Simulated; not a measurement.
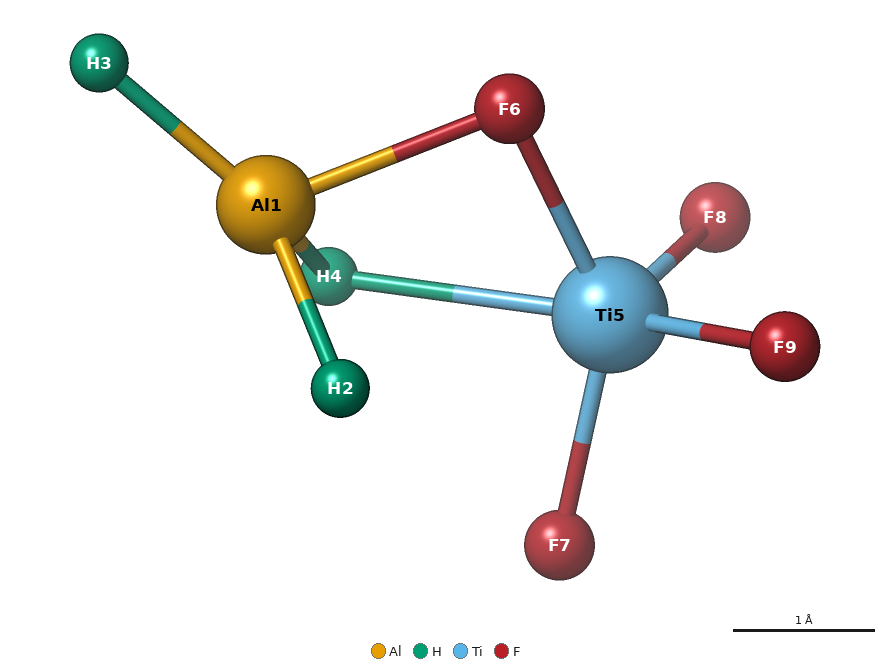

(Drawn from a calculation with the program.)

Orthographic view. Atoms fade into the background with distance from the viewer. Charge 0, singlet. Geometry: start.

Give the geometry as a Z-matrix, atoms in numerical order, with these reference atoms: 2 to 1; 3 to 1, 2; 4 to 1, 3, 2; 5 to 4, 1, 3; 6 to 5, 4, 1; 7 to 5, 6, 1; 8 to 5, 7, 4; 9 to 5, 8, 7.

```
Al 
H    1   1.661
H    1   1.570   2   131.4
H    1   1.656   3   122.5   2   144.5
Ti   4   2.137   1    89.2   3   151.6
F    5   1.818   4    71.4   1   -36.1
F    5   1.729   6   142.3   1   -13.2
F    5   1.716   7   105.5   4   -92.6
F    5   1.724   8   106.9   7   107.4
```

Timing: the PBE0-D4/def2-SVP run behind this (9 atoms in its input) needed 1.8 min of wall time on 8 threads of Intel Xeon at 2.5 GHz. The host was shared with other jobs. The program was a development build.
